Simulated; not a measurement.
# K3Cl2: one candidate structure, part 2 of 3

Where does K3Cl2 go from the start given, anti-tetradymite type (R-3m, No. 166)?

DFT PBE, scalar-relativistic, plane waves, PAW. Earlier steps stand in the parts before.

## 3. Rough relaxation on the coarse mesh

input.yaml

```yaml
crystal:
  lattice:
    - [2.1697529549, 1.2527074526, 10.0579055652]
    - [-2.1697529549, 1.2527074526, 10.0579055652]
    - [0.0, -2.5054149051, 10.0579055652]
  atoms:
    - { symbol: K, position: [0.0, 0.0, 0.0] }
    - { symbol: K, position: [0.2095, 0.2095, 0.2095] }
    - { symbol: K, position: [0.7905, 0.7905, 0.7905] }
    - { symbol: Cl, position: [0.4, 0.4, 0.4] }
    - { symbol: Cl, position: [0.6, 0.6, 0.6] }
basis:
  ecutwfc: 420
kpoints:
  mp_grid: { grid: [6, 6, 6] }
hamiltonian:
  xc: pbe
scf:
  occupations: { method: gaussian, width: 0.1 }
  lower_state_search: "off"
output:
  forces: true
  stress: true
  eigenvalues: true
relax:
  adjacent_minimum: "off"
  f_tol: 0.04
  max_steps: 70
  cell: { stress_tol: 0.4 }
```

Started as:

```
> dft run input.yaml --threads 1 --pin off --max-ram 2560MiB --backend cpu --events-out ev --progress --plain --runs-dir out
```

What it wrote:

```text
Warning: RAYON_NUM_THREADS=1 ignored (pool sized by the plan → 1); use --threads N
basis.fft_grid_basis auto: the FFT boxes are laid along the combinations [[1, 0, -1], [0, 1, -1], [0, 0, 1]] of the cell's own vectors, 4.340, 4.340 and 10.365 Å long. The dense box has 30×30×72 points. Along the cell's own vectors, as sized, it would have 72×72×72, 5.76 times as many. Of the 12 symmetry operations that the crystal satisfies within crystal.symmetry.tolerance (time reversal apart; of a slab, those that keep its plane) the dense box along the cell's own vectors carries 12, and the one as laid loses 8 of those. basis.fft_grid_basis: typed keeps the cell's own vectors: state it where this run's energies or levels are differenced outside the engine with another run's, or held beside a run that keeps those vectors.
Engine: dft, x86_64-unknown-linux-gnu
Pseudopotentials: kind: paw
Pseudopotential: K, paw, valence charge 9, recommended cutoff 420 eV (normal), K.paw
Pseudopotential: Cl, paw, valence charge 7, recommended cutoff 420 eV (normal), Cl.paw
Functional definition: PBE
  parameter kappa = 0.804
  parameter beta = 0.06672455060314922
  exchange = pbe_x(kappa = kappa, mu = beta*pi^2/3)
  correlation = pbe_c(beta = beta)
Crystal: 5 atoms, lattice volume = 164.028 Å³
Basis set: ecut = 420 eV, 3213 PW (Γ), FFT grids on a1−a3, a2−a3, a3, exchange–correlation on 60×60×144 points (8 copies of the dense FFT grid, shifted against one another)
Bands: 26, of which v1, the nominal top of the filled ones, is band 21 counted from 1 (20 counted from 0)
Symmetry: 12 space group operations
Space group: R-3m (ITA 166), of the structure as read, at distance tolerance 5.5e-5 Å
k-points: 32 of 216
Non-local potential: K, projectors of the file, l = 0: 3, l = 1: 2, l = 2: 2
Non-local potential: Cl, projectors of the file, l = 0: 2, l = 1: 2, l = 2: 2
PAW form: soft (Blöchl's): semilocal exchange-correlation on the pseudo side does not see the compensation charge
PAW one-centre angular grid: K, 110 points (default); XC on 64 Gauss nodes
PAW one-centre angular grid: Cl, 110 points (default); XC on 64 Gauss nodes
Initial density: superposition of atomic densities (neutral atoms: chi_scale 0, normalization atom), corrected by the library's trained network
Initial wavefunctions: pseudopotential atomic-orbital guess
Functional: x = pbe(κ = 0.804, μ = 0.2195149727645171), c = pbe(β = 0.06672455060314922)
SCF iter   1: F=—  HF=-6779.254723 eV  |F-HF|=—  |Δ(HF+E_count)|=         —  Δρ=1.68e-3  dr2=1.56e-2  ethr=1.77e-3  ⟨swp⟩=8.3  Hψ=4322  notcnv=0
preconditioner: auto → LDOS  [insulator: Δε(μ)=0.600 eV  Ē_g=14.032 eV  σ=0.100 eV  W_gap=0.80  n_scr=30 (ndim 8)  ℏωp=17.2 eV  f_vac=0.041  D(μ)=1.17/eV (n_scr^D=2)  ε∞_Penn≈2.5  β→1.0]
SCF iter   2: F=—  HF=-6779.252694 eV  |F-HF|=—  |Δ(HF+E_count)|=   2.03e-3  Δρ=1.95e-3  dr2=1.04e-2  ethr=3.80e-5  ⟨swp⟩=2.3  Hψ=1827  notcnv=0  defer=36
SCF iter   3: F=—  HF=-6779.249655 eV  |F-HF|=—  |Δ(HF+E_count)|=   3.04e-3  Δρ=4.79e-4  dr2=1.34e-3  ethr=2.54e-5  ⟨swp⟩=2.1  Hψ=1336  notcnv=0  defer=36
SCF iter   4: F=—  HF=-6779.249473 eV  |F-HF|=—  |Δ(HF+E_count)|=   1.82e-4  Δρ=2.35e-4  dr2=1.26e-4  ethr=3.27e-6  ⟨swp⟩=2.0  Hψ=1008  notcnv=0  defer=36
SCF iter   5: F=—  HF=-6779.249450 eV  |F-HF|=—  |Δ(HF+E_count)|=   2.25e-5  Δρ=6.27e-5  dr2=9.93e-6  ethr=3.08e-7  ⟨swp⟩=2.0  Hψ=1293  notcnv=0  defer=36
SCF iter   6: F=—  HF=-6779.249456 eV  |F-HF|=—  |Δ(HF+E_count)|=   5.83e-6  Δρ=3.27e-5  dr2=2.38e-6  ethr=2.42e-8  ⟨swp⟩=2.0  Hψ=1325  notcnv=0  defer=25
SCF iter   7: F=—  HF=-6779.249456 eV  |F-HF|=—  |Δ(HF+E_count)|=   4.04e-8  Δρ=6.96e-6  dr2=1.30e-7  ethr=5.80e-9  ⟨swp⟩=2.4  Hψ=1448  notcnv=0  defer=25
SCF iter   8: F=-6779.249456 eV  HF=-6779.249456 eV  |F-HF|=8.73e-9  |Δ(HF+E_count)|=   1.41e-7  Δρ=1.60e-6  dr2=6.51e-9  ethr=2.44e-10  ⟨swp⟩=10.1  Hψ=3489  notcnv=0
SCF 1 converged in 8 iterations: F = -6779.249456 eV  dr2 = 6.51e-9
relax step   1: F+E_penalty+E_count = -6779.24945598 eV  Δ(F+E_penalty+E_count) = +0.000e0 eV  max|allowed force component| = 6.249e-1 eV/Å  Δτ_max = 0.0000 Å  P = +2.976 GPa  Ω = 164.028 Å³  (8 SCF iters, dr2 threshold 1.00e-7 eV, accepted)
Crystal: 5 atoms, lattice volume = 176.370 Å³
Basis set: ecut = 420 eV, 3497 PW (Γ), FFT grids on a1−a3, a2−a3, a3, exchange–correlation on 60×60×144 points (8 copies of the dense FFT grid, shifted against one another)
Initial density: handed on by an earlier stage of this run
Initial wavefunctions: those handed on with the density
iter 1 solved again at ethr=8.30e-4 eV; its pass at ethr=3.10e-3 eV (dr2=3.40e-1 eV) is discarded
SCF iter   1: F=—  HF=-6779.885814 eV  |F-HF|=—  |Δ(HF+E_count)|=         —  Δρ=1.12e-2  dr2=3.45e-1  ethr=8.30e-4  ⟨swp⟩=1.0  Hψ=5138  notcnv=0
preconditioner: auto → LDOS  [insulator: Δε(μ)=0.503 eV  Ē_g=13.448 eV  σ=0.100 eV  W_gap=0.81  n_scr=30 (ndim 8)  ℏωp=15.6 eV  f_vac=0.045  D(μ)=1.18/eV (n_scr^D=2)  ε∞_Penn≈2.3  β→1.0]
SCF iter   2: F=—  HF=-6779.880919 eV  |F-HF|=—  |Δ(HF+E_count)|=   4.90e-3  Δρ=1.19e-2  dr2=3.27e-1  ethr=8.30e-4  ⟨swp⟩=3.3  Hψ=2067  notcnv=0
SCF iter   3: F=—  HF=-6779.761940 eV  |F-HF|=—  |Δ(HF+E_count)|=   1.19e-1  Δρ=1.02e-3  dr2=3.25e-3  ethr=7.99e-4  ⟨swp⟩=2.8  Hψ=1705  notcnv=0  defer=21
SCF iter   4: F=—  HF=-6779.761260 eV  |F-HF|=—  |Δ(HF+E_count)|=   6.80e-4  Δρ=5.09e-4  dr2=1.19e-3  ethr=7.92e-6  ⟨swp⟩=2.0  Hψ=1375  notcnv=0  defer=21
SCF iter   5: F=—  HF=-6779.760965 eV  |F-HF|=—  |Δ(HF+E_count)|=   2.95e-4  Δρ=1.37e-4  dr2=6.33e-5  ethr=2.90e-6  ⟨swp⟩=2.0  Hψ=1305  notcnv=0  defer=21
SCF iter   6: F=—  HF=-6779.761011 eV  |F-HF|=—  |Δ(HF+E_count)|=   4.59e-5  Δρ=5.68e-5  dr2=7.95e-6  ethr=1.54e-7  ⟨swp⟩=2.8  Hψ=1393  notcnv=0  defer=21
SCF iter   7: F=-6779.761012 eV  HF=-6779.761011 eV  |F-HF|=3.14e-7  |Δ(HF+E_count)|=   3.62e-7  Δρ=1.42e-5  dr2=3.27e-7  ethr=1.22e-9  ⟨swp⟩=8.7  Hψ=4330  notcnv=0
SCF 2 converged in 7 iterations: F = -6779.761012 eV  dr2 = 3.27e-7
relax step   2: F+E_penalty+E_count = -6779.76101154 eV  Δ(F+E_penalty+E_count) = -5.116e-1 eV  max|allowed force component| = 3.150e-1 eV/Å  Δτ_max = 0.1948 Å  P = +1.626 GPa  Ω = 176.370 Å³  energy of the carried Pulay correction = -1.283e-4 eV  (7 SCF iters, dr2 threshold 5.00e-7 eV, accepted)
Crystal: 5 atoms, lattice volume = 190.345 Å³
Basis set: ecut = 420 eV, 3721 PW (Γ), FFT grids on a1−a3, a2−a3, a3, exchange–correlation on 60×60×144 points (8 copies of the dense FFT grid, shifted against one another)
iter 1 solved again at ethr=7.11e-4 eV; its pass at ethr=3.10e-3 eV (dr2=2.91e-1 eV) is discarded
SCF iter   1: F=—  HF=-6780.113174 eV  |F-HF|=—  |Δ(HF+E_count)|=         —  Δρ=9.83e-3  dr2=2.94e-1  ethr=7.11e-4  ⟨swp⟩=1.0  Hψ=5180  notcnv=0
preconditioner: auto → LDOS  [insulator: Δε(μ)=0.423 eV  Ē_g=7.304 eV  σ=0.100 eV  W_gap=0.82  n_scr=36 (ndim 8)  ℏωp=9.7 eV  f_vac=0.047  D(μ)=1.18/eV (n_scr^D=2)  ε∞_Penn≈2.8  β→1.0]
SCF iter   2: F=—  HF=-6780.106728 eV  |F-HF|=—  |Δ(HF+E_count)|=   6.45e-3  Δρ=1.05e-2  dr2=2.66e-1  ethr=7.11e-4  ⟨swp⟩=3.2  Hψ=1790  notcnv=0
SCF iter   3: F=—  HF=-6780.008867 eV  |F-HF|=—  |Δ(HF+E_count)|=   9.79e-2  Δρ=9.25e-4  dr2=3.11e-3  ethr=6.50e-4  ⟨swp⟩=2.8  Hψ=1699  notcnv=0  defer=21
SCF iter   4: F=—  HF=-6780.008196 eV  |F-HF|=—  |Δ(HF+E_count)|=   6.71e-4  Δρ=4.32e-4  dr2=9.01e-4  ethr=7.58e-6  ⟨swp⟩=2.1  Hψ=1360  notcnv=0  defer=21
SCF iter   5: F=—  HF=-6780.007981 eV  |F-HF|=—  |Δ(HF+E_count)|=   2.15e-4  Δρ=1.07e-4  dr2=5.60e-5  ethr=2.20e-6  ⟨swp⟩=2.0  Hψ=1309  notcnv=0  defer=21
SCF iter   6: F=—  HF=-6780.007961 eV  |F-HF|=—  |Δ(HF+E_count)|=   1.98e-5  Δρ=5.42e-5  dr2=8.89e-6  ethr=1.37e-7  ⟨swp⟩=2.6  Hψ=1204  notcnv=0  defer=21
SCF iter   7: F=-6780.007961 eV  HF=-6780.007961 eV  |F-HF|=3.59e-7  |Δ(HF+E_count)|=   2.48e-9  Δρ=1.49e-5  dr2=3.71e-7  ethr=1.22e-9  ⟨swp⟩=8.7  Hψ=4402  notcnv=0
SCF 3 converged in 7 iterations: F = -6780.007961 eV  dr2 = 3.71e-7
relax step   3: F+E_penalty+E_count = -6780.00796149 eV  Δ(F+E_penalty+E_count) = -2.469e-1 eV  max|allowed force component| = 9.428e-2 eV/Å  Δτ_max = 0.1789 Å  P = +0.651 GPa  Ω = 190.345 Å³  energy of the carried Pulay correction = -2.628e-4 eV  (7 SCF iters, dr2 threshold 5.00e-7 eV, accepted)
Crystal: 5 atoms, lattice volume = 199.451 Å³
Basis set: ecut = 420 eV, 3901 PW (Γ), FFT grids on a1−a3, a2−a3, a3, exchange–correlation on 60×60×144 points (8 copies of the dense FFT grid, shifted against one another)
iter 1 solved again at ethr=2.19e-4 eV; its pass at ethr=3.10e-3 eV (dr2=8.97e-2 eV) is discarded
SCF iter   1: F=—  HF=-6780.086863 eV  |F-HF|=—  |Δ(HF+E_count)|=         —  Δρ=5.23e-3  dr2=8.76e-2  ethr=2.19e-4  ⟨swp⟩=1.0  Hψ=5169  notcnv=0
preconditioner: auto → LDOS  [insulator: Δε(μ)=0.420 eV  Ē_g=7.194 eV  σ=0.100 eV  W_gap=0.82  n_scr=36 (ndim 8)  ℏωp=9.5 eV  f_vac=0.048  D(μ)=1.18/eV (n_scr^D=2)  ε∞_Penn≈2.7  β→1.0]
SCF iter   2: F=—  HF=-6780.083102 eV  |F-HF|=—  |Δ(HF+E_count)|=   3.76e-3  Δρ=5.53e-3  dr2=7.39e-2  ethr=2.14e-4  ⟨swp⟩=2.4  Hψ=1582  notcnv=0
SCF iter   3: F=—  HF=-6780.055692 eV  |F-HF|=—  |Δ(HF+E_count)|=   2.74e-2  Δρ=4.73e-4  dr2=9.34e-4  ethr=1.80e-4  ⟨swp⟩=2.0  Hψ=1566  notcnv=0  defer=7
SCF iter   4: F=—  HF=-6780.055510 eV  |F-HF|=—  |Δ(HF+E_count)|=   1.82e-4  Δρ=2.25e-4  dr2=2.71e-4  ethr=2.28e-6  ⟨swp⟩=2.0  Hψ=1366  notcnv=0  defer=7
SCF iter   5: F=—  HF=-6780.055455 eV  |F-HF|=—  |Δ(HF+E_count)|=   5.49e-5  Δρ=5.86e-5  dr2=1.96e-5  ethr=6.60e-7  ⟨swp⟩=2.1  Hψ=1306  notcnv=0  defer=7
SCF iter   6: F=—  HF=-6780.055464 eV  |F-HF|=—  |Δ(HF+E_count)|=   9.34e-6  Δρ=2.90e-5  dr2=2.68e-6  ethr=4.78e-8  ⟨swp⟩=2.3  Hψ=1152  notcnv=0  defer=7
SCF iter   7: F=-6780.055464 eV  HF=-6780.055464 eV  |F-HF|=7.56e-8  |Δ(HF+E_count)|=   5.99e-8  Δρ=8.32e-6  dr2=1.51e-7  ethr=1.22e-9  ⟨swp⟩=9.2  Hψ=4129  notcnv=0
SCF 4 converged in 7 iterations: F = -6780.055464 eV  dr2 = 1.51e-7
relax step   4: F+E_penalty+E_count = -6780.05546429 eV  Δ(F+E_penalty+E_count) = -4.750e-2 eV  max|allowed force component| = 2.564e-2 eV/Å  Δτ_max = 0.0954 Å  P = +0.208 GPa  Ω = 199.451 Å³  energy of the carried Pulay correction = -3.449e-4 eV  (7 SCF iters, dr2 threshold 5.00e-7 eV, accepted)
Crystal: 5 atoms, lattice volume = 202.786 Å³
Basis set: ecut = 420 eV, 3943 PW (Γ), FFT grids on a1−a3, a2−a3, a3, exchange–correlation on 60×60×144 points (8 copies of the dense FFT grid, shifted against one another)
iter 1 solved again at ethr=1.52e-5 eV; its pass at ethr=3.10e-3 eV (dr2=6.25e-3 eV) is discarded
SCF iter   1: F=—  HF=-6780.062574 eV  |F-HF|=—  |Δ(HF+E_count)|=         —  Δρ=1.29e-3  dr2=6.18e-3  ethr=1.52e-5  ⟨swp⟩=1.6  Hψ=4829  notcnv=0
preconditioner: auto → LDOS  [insulator: Δε(μ)=0.475 eV  Ē_g=7.093 eV  σ=0.100 eV  W_gap=0.82  n_scr=36 (ndim 8)  ℏωp=9.4 eV  f_vac=0.047  D(μ)=1.18/eV (n_scr^D=2)  ε∞_Penn≈2.8  β→1.0]
SCF iter   2: F=—  HF=-6780.061832 eV  |F-HF|=—  |Δ(HF+E_count)|=   7.43e-4  Δρ=1.37e-3  dr2=3.99e-3  ethr=1.51e-5  ⟨swp⟩=2.0  Hψ=1392  notcnv=0
SCF iter   3: F=—  HF=-6780.060343 eV  |F-HF|=—  |Δ(HF+E_count)|=   1.49e-3  Δρ=9.42e-5  dr2=5.08e-5  ethr=9.73e-6  ⟨swp⟩=2.0  Hψ=1332  notcnv=0
SCF iter   4: F=—  HF=-6780.060346 eV  |F-HF|=—  |Δ(HF+E_count)|=   3.39e-6  Δρ=5.37e-5  dr2=1.74e-5  ethr=1.24e-7  ⟨swp⟩=2.1  Hψ=1378  notcnv=0
SCF iter   5: F=—  HF=-6780.060343 eV  |F-HF|=—  |Δ(HF+E_count)|=   3.41e-6  Δρ=1.74e-5  dr2=1.74e-6  ethr=4.25e-8  ⟨swp⟩=2.0  Hψ=1039  notcnv=0
SCF iter   6: F=-6780.060344 eV  HF=-6780.060344 eV  |F-HF|=9.19e-9  |Δ(HF+E_count)|=   6.56e-7  Δρ=7.17e-6  dr2=1.64e-7  ethr=1.22e-9  ⟨swp⟩=6.6  Hψ=3808  notcnv=0
SCF 5 converged in 6 iterations: F = -6780.060344 eV  dr2 = 1.64e-7
relax step   5: F+E_penalty+E_count = -6780.06034367 eV  Δ(F+E_penalty+E_count) = -4.879e-3 eV  max|allowed force component| = 2.932e-2 eV/Å  Δτ_max = 0.0237 Å  P = +0.052 GPa  Ω = 202.786 Å³  energy of the carried Pulay correction = -3.740e-4 eV  (6 SCF iters, dr2 threshold 5.00e-7 eV, accepted)
Basis set: ecut = 420 eV, 3943 PW (Γ), FFT grids on a1−a3, a2−a3, a3, exchange–correlation on 64×64×160 points (8 copies of the dense FFT grid, shifted against one another)
Initial wavefunctions: pseudopotential atomic-orbital guess (no wavefunctions were taken with the density)
iter 1 solved again at ethr=7.95e-8 eV; its pass at ethr=3.10e-3 eV (dr2=3.26e-5 eV) is discarded
SCF iter   1: F=—  HF=-6780.062117 eV  |F-HF|=—  |Δ(HF+E_count)|=         —  Δρ=1.54e-4  dr2=5.98e-6  ethr=7.95e-8  ⟨swp⟩=3.5  Hψ=6706  notcnv=0
preconditioner: auto → LDOS  [insulator: Δε(μ)=0.526 eV  Ē_g=7.047 eV  σ=0.100 eV  W_gap=0.82  n_scr=36 (ndim 8)  ℏωp=9.4 eV  f_vac=0.046  D(μ)=1.18/eV (n_scr^D=2)  ε∞_Penn≈2.8  β→1.0]
SCF iter   2: F=—  HF=-6780.062374 eV  |F-HF|=—  |Δ(HF+E_count)|=   2.58e-4  Δρ=1.44e-5  dr2=2.81e-7  ethr=1.46e-8  ⟨swp⟩=2.0  Hψ=1492  notcnv=0
SCF iter   3: F=—  HF=-6780.062497 eV  |F-HF|=—  |Δ(HF+E_count)|=   1.22e-4  Δρ=6.26e-6  dr2=7.65e-8  ethr=6.85e-10  ⟨swp⟩=2.0  Hψ=1484  notcnv=0
SCF iter   4: F=—  HF=-6780.062497 eV  |F-HF|=—  |Δ(HF+E_count)|=   2.19e-8  Δρ=1.46e-6  dr2=5.95e-9  ethr=1.87e-10  ⟨swp⟩=2.0  Hψ=1372  notcnv=0
SCF iter   5: F=-6780.062497 eV  HF=-6780.062497 eV  |F-HF|=1.14e-9  |Δ(HF+E_count)|=   1.05e-9  Δρ=8.38e-7  dr2=2.26e-9  ethr=7.80e-12  ⟨swp⟩=6.3  Hψ=3492  notcnv=0
SCF 6 converged in 5 iterations: F = -6780.062497 eV  dr2 = 2.26e-9
relax step   6: F+E_penalty+E_count = -6780.06249681 eV  Δ(F+E_penalty+E_count) = -2.153e-3 eV  max|allowed force component| = 2.930e-2 eV/Å  Δτ_max = 0.0000 Å  P = +0.073 GPa  Ω = 202.786 Å³  stress off target by 2.85e-1 GPa  SCF on the basis re-selected at this cell (its energy is not comparable with the rows above)  (5 SCF iters)
basis re-selected at this cell: Δ(F+E_penalty+E_count) = -2.153e-3 eV, ΔP = +0.022 GPa vs the last step (what re-selecting the basis moved, of the pressure what is left beyond the Pulay correction that the steps carried, after the strain that the cell walked since its last selection, with what the two solves' SCF thresholds leave and, on support functions, any second-order correction that the steps lacked; it is no measure of the basis error at this ecutwfc). The dense FFT grid was sized anew with the basis: this SCF ran on 32×32×80 points, the steps before it on 30×30×72, so part of this shift can come from that change (see relax.cell in the input reference). This SCF's stress stands 2.85e-1 GPa from its target on what of the cell is left free (relax.cell.stress_tol is 4.00e-1 GPa) and its largest allowed force component is 2.93e-2 eV/Å (relax.f_tol is 4.00e-2 eV/Å): within both
SCF converged after 5 iterations
Free energy (F): -6780.062497 eV
Harris-Foulkes:  -6780.062497 eV  (|F-HF|=1.14e-9)
Internal energy: -6780.056609 eV  (E = F + TS)
E sigma→0 (E₀):  -6780.059553 eV
Entropy (-TS):   -0.005888 eV (-1.178 meV/atom)
Fermi energy:    3.859844 eV
--- Per-component energies (eV) ---
  E_band       = -434.142375
  E_kinetic    = 1083.839916
  E_local      = -2900.455325  (includes V_loc(G=0)·N_el)
  E_nonlocal   = 94.921274
  E_hartree    = 1053.336773
  E_xc         = -619.927875
  E_vxc        = -738.835225  (∫ρ·V_xc dr)
  E_paw        = -3664.081738  (= ΣΔE_a)
  E_vpaw       = -80.286273  (= ΣTr[D̂ρ^β])
  E_aug_tail   = 0.000169  (compensation charges beyond the density's cutoff)
  E_ewald      = -1827.689803
  E_smearing   = -0.005888  (= −TS)
  E_closure    = -0.000000  (closes the sum)
  Σ components = -6780.062497   (vs F -6780.062497, Δ=0.00e0)
--- Forces (eV/Å), atoms counted from 1 ---
  atom   1  K      0.00000000    -0.00000000     0.00000000
  atom   2  K      0.00000000    -0.00000000    -0.00213790
  atom   3  K      0.00000000     0.00000000     0.00213790
  atom   4  Cl     0.00000000     0.00000000     0.02929692
  atom   5  Cl     0.00000000    -0.00000000    -0.02929692
  max |Σ_I F_I| component: 8.67e-19 eV/Å
--- Stress (GPa, compression-positive) ---
       -0.032578       0.000000       0.000000
        0.000000      -0.032578       0.000000
        0.000000       0.000000       0.285497
  P = ⅓ Tr σ = 0.0734 GPa (0.734 kbar)
--- Band table (eV; the first three rows and the last of 32) ---
  k-point 0: bands = ["-28.1033", "-28.1018", "-27.8309", "-12.7877", "-12.7133", "-11.5720", "-11.5720", "-11.5689", "-11.5689", "-11.5092", "-11.5045", "-11.3005", "-11.3005", "-11.1773", "-1.3811", "-0.8770", "-0.8432", "-0.8432", "-0.6827", "-0.6827", "2.6945", "4.9475", "5.3792", "6.8451", "7.7182", "7.7813"]
  k-point 1: bands = ["-28.1021", "-28.1008", "-27.8297", "-12.7602", "-12.7265", "-11.5929", "-11.5848", "-11.5772", "-11.5735", "-11.5163", "-11.5032", "-11.3060", "-11.2746", "-11.2077", "-1.3060", "-1.0282", "-0.8758", "-0.8539", "-0.7884", "-0.7220", "3.0076", "5.1751", "5.7734", "6.8595", "7.1105", "7.7863"]
  k-point 2: bands = ["-28.0996", "-28.0988", "-27.8272", "-12.7662", "-12.6883", "-11.6149", "-11.5951", "-11.5874", "-11.5830", "-11.5437", "-11.5139", "-11.3170", "-11.3087", "-11.2009", "-1.3196", "-1.1766", "-1.0265", "-0.8729", "-0.8319", "-0.8006", "3.7923", "5.7589", "6.1377", "6.4834", "6.7169", "7.6089"]
  k-point 31: bands = ["-28.1032", "-28.1019", "-27.8309", "-12.7886", "-12.7122", "-11.5720", "-11.5720", "-11.5689", "-11.5689", "-11.5314", "-11.4810", "-11.3005", "-11.3005", "-11.1787", "-1.3670", "-0.9002", "-0.8429", "-0.8429", "-0.6829", "-0.6829", "2.8257", "4.3204", "6.4160", "6.4579", "7.6077", "7.7360"]
--- Relaxed structure (5 steps of the walk, 5 accepted, 1 SCFs on fresh bases) ---
  F+E_penalty+E_count = -6780.06249681 eV   max|allowed force component| = 2.930e-2 eV/Å   (the final SCF, on the basis selected at the relaxed cell)
  cell:  # Å, volume = 202.7863 Å³
    - [2.2739859111734773, 1.3128863779681819, 11.320678926129133]
    - [-2.2739859111734773, 1.3128863779681819, 11.320678926129133]
    - [7.179604165169313e-34, -2.6257727558800874, 11.320678926135662]
  atoms:
    - { symbol: K, position: [-3.679437425043012e-19, -3.6794374250430136e-19, -3.6794374250509494e-19] }
    - { symbol: K, position: [0.22583535031424448, 0.22583535031424448, 0.22583535031424443] }
    - { symbol: K, position: [0.7741646496857555, 0.7741646496857555, 0.7741646496857555] }
    - { symbol: Cl, position: [0.38636385362694636, 0.38636385362694636, 0.3863638536269463] }
    - { symbol: Cl, position: [0.6136361463730534, 0.6136361463730534, 0.6136361463730534] }
```

It took 48 s on 1 thread of Intel Xeon Platinum 8259CL at 2.50GHz (Skylake/Cascade Lake), shared host; peak memory 0.54 GiB.

Step by step:

| step | energy from step 1 (eV/cell) | largest force component (eV/Å) | pressure (GPa) | volume (Å³) |
| --- | --- | --- | --- | --- |
| 1 | 0.0000 | 0.6249 | 2.98 | 164.03 |
| 2 | -0.5116 | 0.3150 | 1.63 | 176.37 |
| 3 | -0.7585 | 0.0943 | 0.65 | 190.35 |
| 4 | -0.8060 | 0.0256 | 0.21 | 199.45 |
| 5 | -0.8109 | 0.0293 | 0.05 | 202.79 |
| 6 | -0.8130 | 0.0293 | 0.07 | 202.79 |

Step 1 is the start. Step 6 repeats the geometry before it on a plane-wave basis chosen anew for that cell, so its energy need not be comparable with the rows above.

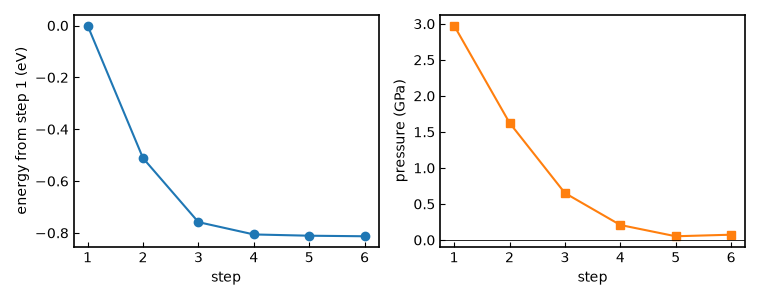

Energy and pressure along the relaxation.

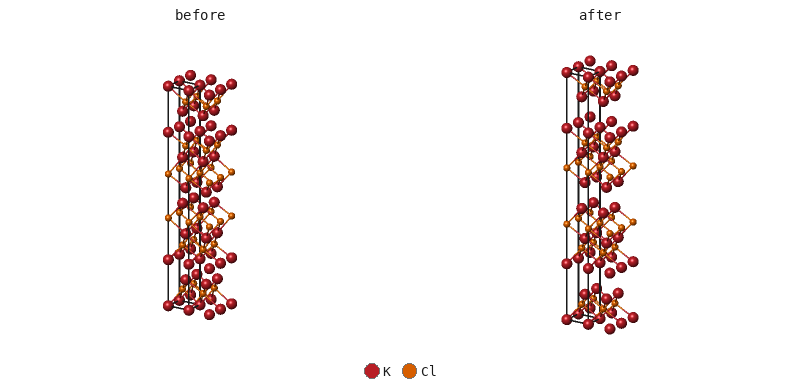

Before and after, at one scale.

Lengths and angles in the start's conventional setting:

|  | before | after | change |
| --- | --- | --- | --- |
| a (Å) | 4.340 | 4.548 | +4.8 % |
| b (Å) | 4.340 | 4.548 | +4.8 % |
| c (Å) | 30.174 | 33.962 | +12.6 % |
| volume (Å³/atom) | 32.81 | 40.56 | +23.6 % |
| shortest distance (Å) | 3.042 | 3.184 | +4.7 % |
| space group (0.01 Å) | R-3m | R-3m | same |

The run keeps the 12 symmetry operations of the start, so it could not have lowered the symmetry.

[end of part 2 of 3]
